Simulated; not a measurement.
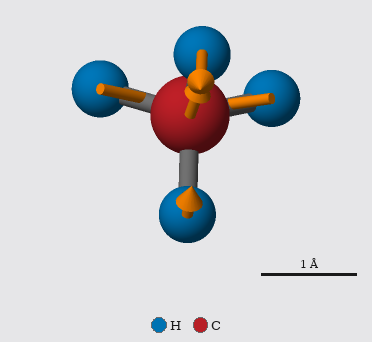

This is a relaxation of CH4. The starting structure is drawn; orange arrows show the displacements, magnified 50 times. The two geometries are superimposed by the best rigid fit.

A ball-and-stick model, seen at a tilt.

It is one of the separated reactants of a reaction.

All numbers below come from RKS PBE0-D4/def2-TZVP. (force threshold 0.005 eV/Å; at most 200 steps)

Question: Atoms of which element are displaced furthest, and by how much?

Answer: Hydrogen: up to 0.026 Å, against 0.011 Å for carbon.

Question: Describe the change and its energy.

Answer: The atom that moves furthest after the best rigid fit is an H atom (0.026 Å). By element the largest moves are H 0.026 Å, C 0.011 Å. Some distances before and after: C–H 1.095 → 1.090 Å. Among the angles between lasting bonds that change: H–C–H 112.2° → 109.5°, H–C–H 107.2° → 109.5°. The energy falls by 0.93 kJ/mol in 2 geometry steps. Largest force component: 0.29 eV/Å at the start, 0.0017 eV/Å at the end.

The PBE0-D4/def2-TZVP relaxation behind this (5 atoms in its input) took 0.91 s of wall time on 4 threads of Arm Neoverse V1. Command: `dft run in.yaml --threads 4 --pin off --events-out ev --progress --plain --max-ram 9574MiB`. The host was shared with other jobs. The program was a development build.
